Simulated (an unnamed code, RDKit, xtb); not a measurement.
# C4H6F4O: ranking a sample of isomers

A sample of isomers of C4H6F4O is drawn. Aim: find which of them has the lowest free energy at 298.15 K, then its properties. The sample is small against all isomers, and the most stable one of this formula need not be in it.

The funnel: GFN2-xTB relaxations, single points with a density functional, relaxations at PBE-D3(BJ)/def2-SVP, harmonic vibrations (at GFN2-xTB), and a last energy at a higher level. All values are calculated.

**1. Drawing up candidates**

Isomers were taken from a list of plausible structures; this is a sample, not all of them. That gives 14 candidates.

| label | SMILES | spin |
| --- | --- | --- |
| c049 | C[C@H](F)OCC(F)(F)F | singlet |
| c063 | C[C@@H](O)[C@H](F)C(F)(F)F | singlet |
| c070 | O[C@@H](C(F)F)[C@@H](F)CF | singlet |
| c406 | FCOCCC(F)(F)F | singlet |
| c415 | O[C@@H](CF)[C@@H](F)C(F)F | singlet |
| c422 | FCCCOC(F)(F)F | singlet |
| c598 | CO[C@](C)(F)C(F)(F)F | singlet |
| c671 | OC[C@H](F)CC(F)(F)F | singlet |
| c749 | C[C@](O)(CF)C(F)(F)F | singlet |
| c812 | CO[C@H](CF)C(F)(F)F | singlet |
| c819 | COC[C@H](F)C(F)(F)F | singlet |
| c822 | C[C@H](OCF)C(F)(F)F | singlet |
| c845 | C[C@@H](F)[C@@H](F)OC(F)F | singlet |
| c971 | CCO[C@H](F)C(F)(F)F | singlet |

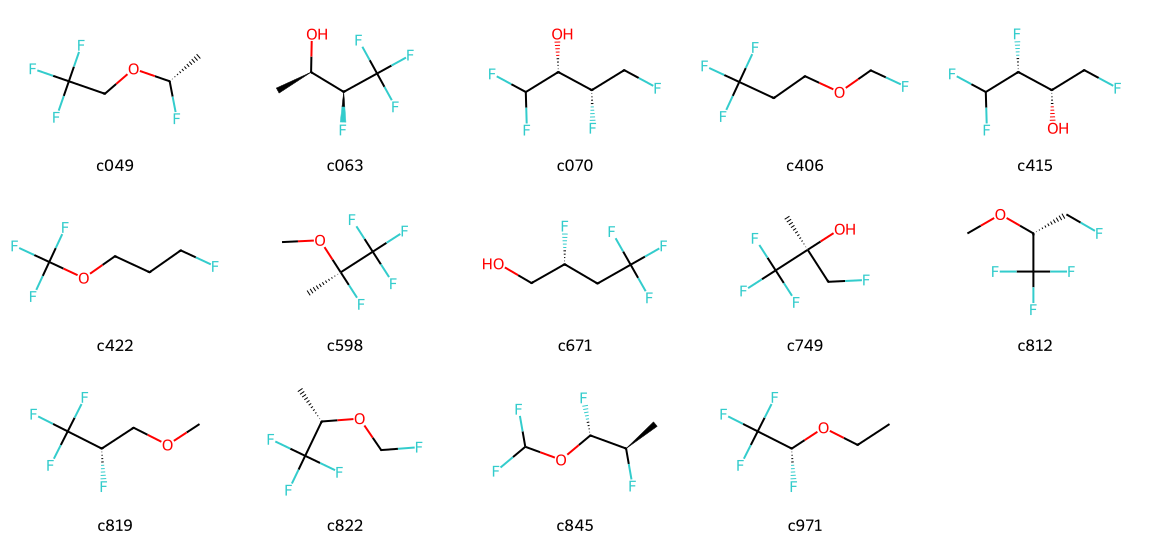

Structural formulas of the candidates.

Candidates are built by distance geometry, with a force field where one applies, in up to four conformers (letters a to d).

**2. Cheap relaxation of all starts**

All 47 starts are relaxed the same way. One of them, c671a (taken from a list of plausible isomers, embedded by distance geometry and MMFF94), in full:

File start.xyz:

```xyz
15
c671a
C     -0.510884    -0.074574    -1.509837
C      0.407266    -1.241903    -1.053422
C      1.199348    -0.934274     0.232576
C      2.226120     0.115570     0.064093
F     -0.407419    -2.293988    -0.841519
F      2.948005     0.205487     1.177766
F      1.677765     1.319752    -0.186059
F      3.067861    -0.165962    -0.959997
O     -1.324271     0.335467    -0.411770
H     -1.906893    -0.423550    -0.210593
H      0.047083     0.778618    -1.830564
H     -1.106939    -0.391070    -2.303363
H      1.087378    -1.516897    -1.878523
H      1.697340    -1.931842     0.550229
H      0.525606    -0.739351     1.073587
```

The run is started by

```bash
xtb start.xyz --gfn 2 --opt
```

The log of the run, shortened:

```text
* xtb version 6.7.1
[...]
          :  # basis functions                  42          :
[...]
          :  # electrons                        56          :
[...]
          :  Hamiltonian                  GFN2-xTB          :
[...]
          :  net charge                          0          :
          :  unpaired electrons                  0          :
[...]
   *** convergence criteria satisfied after 10 iterations ***
[...]
   *** GEOMETRY OPTIMIZATION CONVERGED AFTER 21 ITERATIONS ***
[...]
   *** convergence criteria satisfied after 3 iterations ***
[...]
         ::                     SUMMARY                     ::
         :::::::::::::::::::::::::::::::::::::::::::::::::::::
         :: total energy             -34.630461122747 Eh    ::
         :: gradient norm              0.000855044894 Eh/a0 ::
         :: HOMO-LUMO gap             11.161418073251 eV    ::
         ::.................................................::
         :: SCC energy               -34.815672553649 Eh    ::
         :: -> isotropic ES            0.077625816351 Eh    ::
         :: -> anisotropic ES          0.001703762226 Eh    ::
         :: -> anisotropic XC         -0.022561940607 Eh    ::
         :: -> dispersion             -0.008761013446 Eh    ::
         :: repulsion energy           0.185211430902 Eh    ::
         :: add. restraining           0.000000000000 Eh    ::
         :: total charge              -0.000000000000 e     ::
         :::::::::::::::::::::::::::::::::::::::::::::::::::::
[...]
        28        2.0000           -0.4435445             -12.0695 (HOMO)
        29                         -0.0333699              -0.9080 (LUMO)
[...]
     #   Z          covCN         q      C6AA      α(0)
     1   6          3.676     0.066    19.688     6.357
     2   6          3.658     0.132    18.706     6.207
     3   6          3.806    -0.097    22.348     6.730
     4   6          3.330     0.484    17.390     6.616
     5   9          0.785    -0.252    11.786     4.055
     6   9          0.791    -0.197    11.208     3.955
     7   9          0.791    -0.204    11.278     3.967
     8   9          0.791    -0.205    11.290     3.969
     9   8          1.656    -0.426    21.368     6.240
    10   1          0.805     0.307     0.701     1.315
    11   1          0.924     0.073     2.049     2.238
    12   1          0.923     0.047     2.353     2.399
    13   1          0.924     0.064     2.151     2.294
    14   1          0.924     0.101     1.778     2.085
[...]
     #   Z sym  total        # sym  WBO       # sym  WBO       # sym  WBO
 ---------------------------------------------------------------------------
     1   6      3.961 --     9      1.018     2      0.977    11      0.967
                            12      0.966
     2   6      3.904 --     3      0.990     1      0.977    13      0.961
                             5      0.929
     3   6      3.977 --     2      0.990     4      0.964    14      0.962
                            15      0.959
     4   6      3.836 --     3      0.964     6      0.955     7      0.948
                             8      0.947
     5   9      1.002 --     2      0.929
     6   9      1.080 --     4      0.955
     7   9      1.074 --     4      0.948
     8   9      1.072 --     4      0.947
     9   8      1.976 --     1      1.018    10      0.891
[...]
molecular dipole:
                 x           y           z       tot (Debye)
 q only:       -0.637      -0.310      -0.123
   full:       -0.598      -0.482      -0.216       2.027
molecular quadrupole (traceless):
[...]
          | TOTAL ENERGY              -34.630461122747 Eh   |
          | GRADIENT NORM               0.000855044894 Eh/α |
          | HOMO-LUMO GAP              11.161418073251 eV   |
           -------------------------------------------------
[...]
```

**3. Distinct minima at GFN2-xTB**

47 of the 47 relaxations converged; 2 ended on a minimum already found. 45 distinct structures remain, the lowest 22 here:

| label | start | SMILES after | spin | energy (kcal/mol) |
| --- | --- | --- | --- | --- |
| c422d | drawn | FCCCOC(F)(F)F | singlet | 0.0 |
| c422b | drawn | FCCCOC(F)(F)F | singlet | 0.0 |
| c422a | drawn | FCCCOC(F)(F)F | singlet | 0.4 |
| c422c | drawn | FCCCOC(F)(F)F | singlet | 0.7 |
| c845a | drawn | C[C@@H](F)[C@@H](F)OC(F)F | singlet | 8.1 |
| c406d | drawn | FCOCCC(F)(F)F | singlet | 8.1 |
| c049a | drawn | C[C@H](F)OCC(F)(F)F | singlet | 8.2 |
| c406b | drawn | FCOCCC(F)(F)F | singlet | 8.6 |
| c822c | drawn | C[C@H](OCF)C(F)(F)F | singlet | 8.7 |
| c049b | drawn | C[C@H](F)OCC(F)(F)F | singlet | 9.0 |
| c406c | drawn | FCOCCC(F)(F)F | singlet | 9.1 |
| c845c | drawn | C[C@@H](F)[C@@H](F)OC(F)F | singlet | 9.2 |
| c822b | drawn | C[C@H](OCF)C(F)(F)F | singlet | 9.8 |
| c749a | drawn | C[C@](O)(CF)C(F)(F)F | singlet | 9.9 |
| c671a | drawn | OC[C@H](F)CC(F)(F)F | singlet | 10.0 |
| c845b | drawn | C[C@@H](F)[C@@H](F)OC(F)F | singlet | 10.1 |
| c749b | drawn | C[C@](O)(CF)C(F)(F)F | singlet | 10.3 |
| c598a | drawn | CO[C@](C)(F)C(F)(F)F | singlet | 10.3 |
| c749c | drawn | C[C@](O)(CF)C(F)(F)F | singlet | 10.5 |
| c671b | drawn | OC[C@H](F)CC(F)(F)F | singlet | 11.0 |
| c598b | drawn | CO[C@](C)(F)C(F)(F)F | singlet | 11.3 |
| c671c | drawn | OC[C@H](F)CC(F)(F)F | singlet | 11.6 |

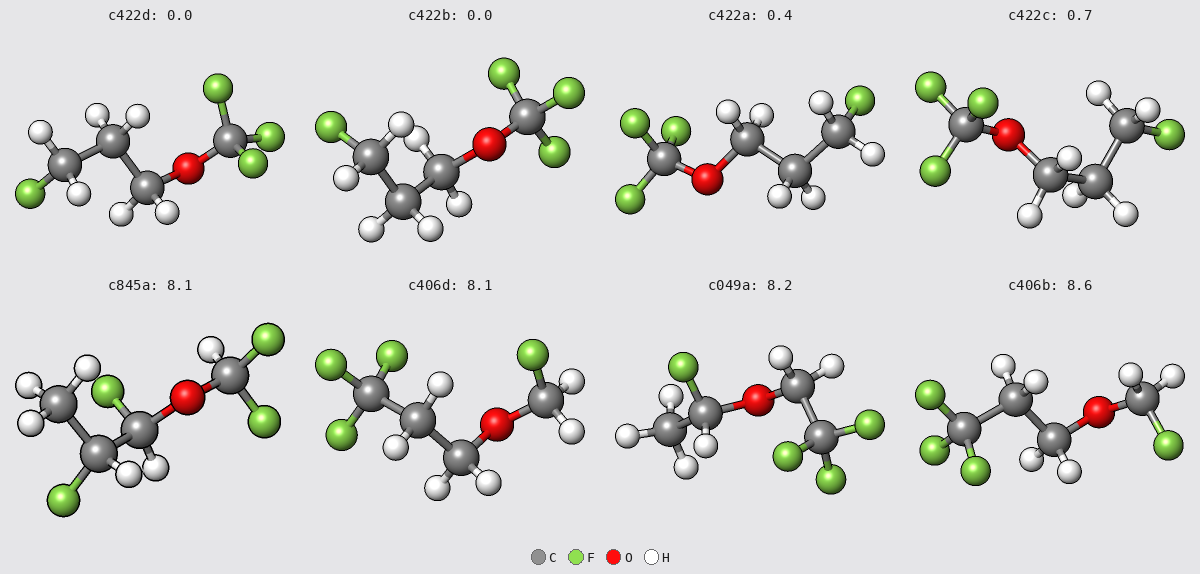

The 8 lowest minima that did not fall apart, with their GFN2-xTB energies in kcal/mol.

**4. Second filter: single points**

A choice of the minima (the low ones first, few conformers of a pattern, up to a cap) and the lowest that fell apart get a single point at r2SCAN-D4/def2-SVP on the tight-binding geometry, and one at HF/STO-3G for comparison. The lowest singlets are also tried as triplets at the same geometry (label ending in t). Within 30 kcal/mol but not screened, among others: c422a, c422c, c406c, c845b, c749c, c671c, c671d, c406a, c063c, c063a and 19 more. The first, c422d:

File input.yaml:

```yaml
crystal:
  periodic: [false, false, false]
  atoms:
    - {symbol: C, position_ang: [-0.659377, 2.798233, 2.331781]}
    - {symbol: C, position_ang: [-1.009173, 1.841770, 1.199809]}
    - {symbol: C, position_ang: [-1.068427, 0.405437, 1.717076]}
    - {symbol: C, position_ang: [-0.849688, -0.787671, -0.302660]}
    - {symbol: F, position_ang: [-1.635660, 2.774322, 3.296127]}
    - {symbol: F, position_ang: [-1.318359, -1.863342, -0.922875]}
    - {symbol: F, position_ang: [0.446053, -1.023595, -0.022893]}
    - {symbol: F, position_ang: [-0.826467, 0.200015, -1.224157]}
    - {symbol: O, position_ang: [-1.590333, -0.526506, 0.752301]}
    - {symbol: H, position_ang: [-0.596747, 3.828853, 1.971329]}
    - {symbol: H, position_ang: [0.275107, 2.514056, 2.826423]}
    - {symbol: H, position_ang: [-0.255436, 1.947549, 0.419012]}
    - {symbol: H, position_ang: [-1.982567, 2.109645, 0.785465]}
    - {symbol: H, position_ang: [-1.776750, 0.333290, 2.544092]}
    - {symbol: H, position_ang: [-0.081538, 0.067929, 2.050521]}
basis:
  gaussian:
    orbitals: def2-SVP
hamiltonian:
  xc: {name: r2SCAN}
  dispersion: d4
scf:
  lower_state_search: off
```

The run is started by

```bash
dft run input.yaml --threads 4 --pin off --max-ram 7830MiB --events-out events.jsonl --progress --plain --runs-dir runs
```

The log of the run, shortened:

```text
Warning: RAYON_NUM_THREADS=4 ignored (pool sized by the plan → 4); use --threads N
Functional definition: r2SCAN
  name "r2SCAN"
[...]
1715 factors; their error is unknown
[...]
mean field -17139.47531611 eV, -629.8641003133 hartree, gradient 5.1e-6 eV, S^2 0.000000; 0 other end points of the search recorded, 0 dependent functions left out
reference -17139.47532424 eV, -629.8641006120 hartree; 37, 37 occupied and 119, 119 virtual orbitals, 1715 factors
Total energy: -17139.55535092 eV, -629.8670415386 hartree
Checks for a lower state left out: stability, starts, cluster_reference, orbital_swaps, neighbouring_geometries, increment
```

Wall time 2.3 s (4 threads of Arm Neoverse V1, shared host); peak memory 0.21 GiB.

Relative energies in kcal/mol, each column from its lowest structure that stays in one piece:

| label | SMILES | spin | GFN2-xTB | HF/STO-3G | r2SCAN-D4/def2-SVP |
| --- | --- | --- | --- | --- | --- |
| c749a | C[C@](O)(CF)C(F)(F)F | singlet | 9.9 | 10.1 | 0.0 |
| c422b | FCCCOC(F)(F)F | singlet | 0.0 | 0.0 | 1.0 |
| c671a | OC[C@H](F)CC(F)(F)F | singlet | 10.0 | 10.5 | 1.6 |
| c749b | C[C@](O)(CF)C(F)(F)F | singlet | 10.3 | 11.4 | 1.6 |
| c049a | C[C@H](F)OCC(F)(F)F | singlet | 8.2 | 2.1 | 1.7 |
| c049b | C[C@H](F)OCC(F)(F)F | singlet | 9.0 | 1.9 | 1.7 |
| c598a | CO[C@](C)(F)C(F)(F)F | singlet | 10.3 | 4.8 | 1.9 |
| c671b | OC[C@H](F)CC(F)(F)F | singlet | 11.0 | 10.1 | 2.0 |
| c422d | FCCCOC(F)(F)F | singlet | 0.0 | 1.6 | 2.6 |
| c598b | CO[C@](C)(F)C(F)(F)F | singlet | 11.3 | 4.6 | 3.2 |
| c822c | C[C@H](OCF)C(F)(F)F | singlet | 8.7 | 4.7 | 3.5 |
| c822b | C[C@H](OCF)C(F)(F)F | singlet | 9.8 | 5.1 | 5.2 |
| c406d | FCOCCC(F)(F)F | singlet | 8.1 | 5.3 | 5.3 |
| c406b | FCOCCC(F)(F)F | singlet | 8.6 | 5.2 | 6.3 |
| c845a | C[C@@H](F)[C@@H](F)OC(F)F | singlet | 8.1 | 7.9 | 7.3 |
| c845c | C[C@@H](F)[C@@H](F)OC(F)F | singlet | 9.2 | 9.4 | 9.2 |
| c671at | OC[C@H](F)CC(F)(F)F | triplet | – | – | 173.9 |
| c749at | C[C@](O)(CF)C(F)(F)F | triplet | – | – | 180.9 |
| c422bt | FCCCOC(F)(F)F | triplet | – | – | 211.3 |

Measured from c749a, GFN2-xTB misplaces c422d by 12 kcal/mol against r2SCAN-D4/def2-SVP, so minima dropped on its energies alone could hide the lowest isomer.

**5. Refinement at PBE-D3(BJ)/def2-SVP**

6 candidates are relaxed at PBE-D3(BJ)/def2-SVP (chosen among the lowest in one piece, one conformer a pattern). The first, c749a:

File input.yaml:

```yaml
basis:
  gaussian: {orbitals: def2-SVP}
crystal:
  periodic: [false, false, false]
  atoms:
    - symbol: C
      position_ang: [0.755355, -0.512634, -1.969252]
    - symbol: C
      position_ang: [0.725392, -0.762027, -0.462945]
    - symbol: C
      position_ang: [2.045641, -1.403578, 0.001001]
    - symbol: C
      position_ang: [-0.447432, -1.723291, -0.141335]
    - symbol: F
      position_ang: [2.057949, -1.504442, 1.367202]
    - symbol: F
      position_ang: [-0.235757, -2.953745, -0.638006]
    - symbol: F
      position_ang: [-0.645653, -1.860017, 1.174259]
    - symbol: F
      position_ang: [-1.602575, -1.295402, -0.659652]
    - symbol: O
      position_ang: [0.504743, 0.455209, 0.188780]
    - symbol: H
      position_ang: [1.580888, 0.151921, -2.205046]
    - symbol: H
      position_ang: [0.871675, -1.449096, -2.507108]
    - symbol: H
      position_ang: [-0.171486, -0.031855, -2.270052]
    - symbol: H
      position_ang: [0.576659, 0.331624, 1.146247]
    - symbol: H
      position_ang: [2.175895, -2.408759, -0.408145]
    - symbol: H
      position_ang: [2.883785, -0.758229, -0.277403]
hamiltonian: {xc: pbe, dispersion: d3bj}
scf: {lower_state_search: "off"}
relax: {f_tol: 0.006}
```

The run is started by

```bash
dft run input.yaml --threads 4 --pin off --max-ram 7830MiB --events-out events.jsonl --progress --plain --runs-dir runs
```

The log of the run, shortened:

```text
Warning: RAYON_NUM_THREADS=4 ignored (pool sized by the plan → 4); use --threads N
[...]
Functional definition: PBE
  name "PBE"
[...]
1715 factors; their error is unknown
[...]
mean field -17129.74344782 eV, -629.5064607503 hartree, gradient 3.1e-6 eV, S^2 0.000000; 0 other end points of the search recorded, 0 dependent functions left out
[...]
reference -17129.74347652 eV, -629.5064618050 hartree; 37, 37 occupied and 119, 119 virtual orbitals, 1715 factors
relax step   1: F+E_penalty+E_count = -17130.07610447 eV  Δ(F+E_penalty+E_count) = +0.000e0 eV  max|allowed force component| = 9.257e-1 eV/Å  Δτ_max = 0.0000 Å  (20 SCF iters, accepted)
[...]
relax step   7: F+E_penalty+E_count = -17130.16743086 eV  Δ(F+E_penalty+E_count) = -1.093e-4 eV  max|allowed force component| = 7.239e-3 eV/Å  Δτ_max = 0.0112 Å  (21 SCF iters, accepted)
[...]
Atom 6 at    -0.641641    -1.869923     1.187513 Å, force    -0.000081     0.001443    -0.005257 eV/Å
Atom 7 at    -1.628584    -1.269815    -0.659386 Å, force     0.004899    -0.003567     0.004389 eV/Å
Atom 8 at     0.493245     0.444617     0.201164 Å, force     0.002300     0.000649    -0.005762 eV/Å
Atom 9 at     1.596437     0.184614    -2.187223 Å, force    -0.003190    -0.000142     0.002173 eV/Å
Atom 10 at     0.904154    -1.447016    -2.538629 Å, force    -0.000243     0.000836     0.001690 eV/Å
Atom 11 at    -0.182785    -0.036249    -2.283554 Å, force     0.004041    -0.000391    -0.001529 eV/Å
Atom 12 at     0.641840     0.257435     1.150620 Å, force     0.000775    -0.000768     0.005395 eV/Å
Atom 13 at     2.168507    -2.433087    -0.359458 Å, force     0.000057     0.001799     0.000512 eV/Å
Atom 14 at     2.873324    -0.757687    -0.346891 Å, force    -0.001272    -0.000932    -0.001132 eV/Å
Dipole moment:     0.348234     0.011544    -0.259803 e Å
Checks for a lower state left out: stability, starts, cluster_reference, orbital_swaps, neighbouring_geometries, increment
```

Run time: 13 s. Hardware: 4 threads of Arm Neoverse V1, shared host; peak memory 0.22 GiB.

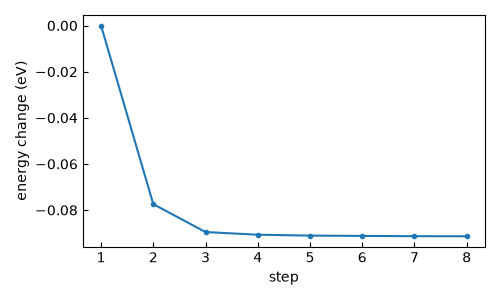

Energy along the run, all evaluated steps.

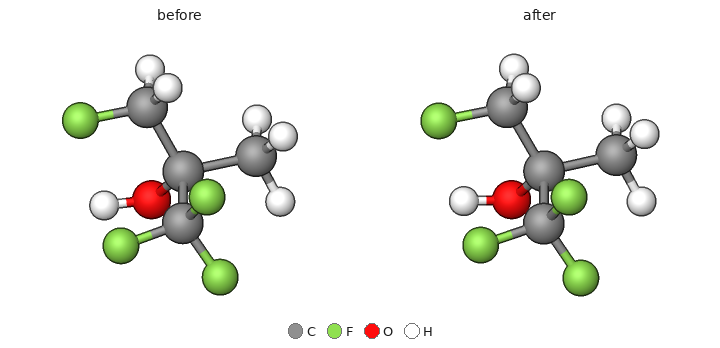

Before and after, at one scale.

After the run. Bond lengths: C1–C2 1.525 Å, C2–C3 1.536 Å, C2–C4 1.552 Å, C3–F5 1.392 Å, C4–F6 1.359 Å, C4–F7 1.353 Å, C4–F8 1.349 Å, C2–O9 1.413 Å, C1–H10 1.106 Å, C1–H11 1.107 Å, C1–H12 1.106 Å, O9–H13 0.979 Å, C3–H14 1.110 Å, C3–H15 1.111 Å. Some angles: C1–C2–C3 110.5°, C1–C2–C4 109.7°, C1–C2–O9 108.4°, C3–C2–C4 110.4°, C3–C2–O9 109.5°, C4–C2–O9 108.4°, C2–C3–F5 109.3°, C2–C4–F6 111.2°, C2–C4–F7 111.2°, C2–C4–F8 111.5°.

**6. After refinement**

| label | spin | r2SCAN-D4/def2-SVP (kcal/mol) | PBE-D3(BJ)/def2-SVP, relaxed (kcal/mol) | time |
| --- | --- | --- | --- | --- |
| c749a | singlet | 0.0 | 0.0 | 13 s |
| c422b | singlet | 1.0 | 0.1 | 23 s |
| c671a | singlet | 1.6 | 0.2 | 14 s |
| c049a | singlet | 1.7 | 0.3 | 22 s |
| c598a | singlet | 1.9 | 2.3 | 15 s |
| c822c | singlet | 3.5 | 2.8 | 13 s |

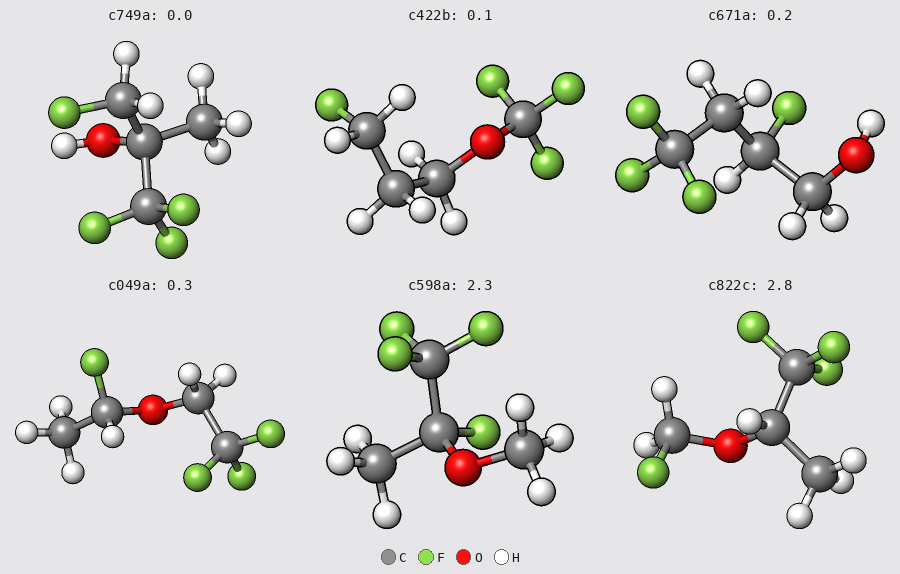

The relaxed structures, with energies at PBE-D3(BJ)/def2-SVP in kcal/mol.

(Part 1 of 2 ends here.)
